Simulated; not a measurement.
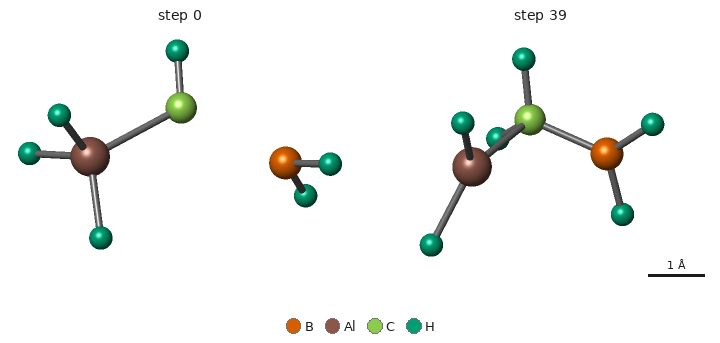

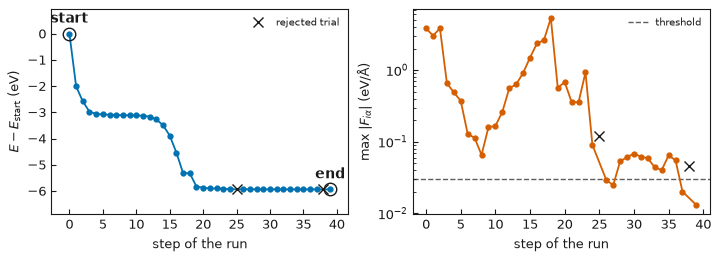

First and last geometry of a relaxation of CH$_{6}$AlB, with the history of the run. The picture is a ball-and-stick view, seen at a tilt.

Theory: RKS PBE-D4/def2-SVP. Settings: force threshold 0.03 eV/Å; at most 250 steps.

### Did the run converge, and what did it change?

It converged. The largest move after the best rigid fit is that of an H atom, 2.13 Å. By element the largest moves are H 2.13 Å, B 0.71 Å, Al 0.63 Å, C 0.48 Å. Some distances before and after: C–H 2.864 → 1.111 Å, Al–H 1.520 → 2.466 Å, Al–B 3.590 → 2.746 Å, B–C 2.119 → 1.521 Å. New bonds form: B–C (2.12 → 1.52 Å), C–H (2.86 → 1.11 Å). Bonds break: Al–H (1.52 → 2.47 Å). Among the angles between lasting bonds that change: Al–C–H 117.7° → 102.5°, H–Al–H 107.9° → 121.5°, C–Al–H 110.2° → 119.2°. After 37 accepted moves (39 points after the start) the energy has fallen by 5.940 eV. Largest force component: 3.8 eV/Å at the start, 0.013 eV/Å at the end. The line search rejected the trial steps at points 25, 38 of the run, counted from 0. The forces were under the threshold at step 26 (counted from 0), but the run went on from there.

```tsv
step	E − E(0), eV	largest force component, eV/Å	note
0	0.0000	3.8222	
1	-2.0061	3.0321	
2	-2.5829	3.8109	
3	-2.9778	0.6582	
4	-3.0565	0.4888	
5	-3.0806	0.3721	
6	-3.0934	0.1290	
7	-3.1022	0.1136	
8	-3.1101	0.0655	
9	-3.1156	0.1601	
10	-3.1201	0.1662	
12	-3.1621	0.5566	
13	-3.2699	0.6339	
15	-3.8852	1.4982	
16	-4.5385	2.3625	
18	-5.3250	5.3209	
19	-5.8315	0.5673	
21	-5.9048	0.3591	
22	-5.9055	0.3555	
24	-5.9335	0.0903	
25	-5.9330	0.1187	rejected
27	-5.9368	0.0248	
28	-5.9374	0.0533	
30	-5.9384	0.0685	
31	-5.9389	0.0619	
33	-5.9396	0.0439	
34	-5.9398	0.0403	
36	-5.9401	0.0551	
37	-5.9403	0.0202	
39	-5.9404	0.0131
```

The run behind this (9 atoms in its input) took 42 s (wall time) on 2 threads of Arm Neoverse V2. Launch command: `dft run in.yaml --threads 2 --pin off --events-out ev --progress --plain --max-ram 4352MiB`. The host was shared, and the program was a development build.
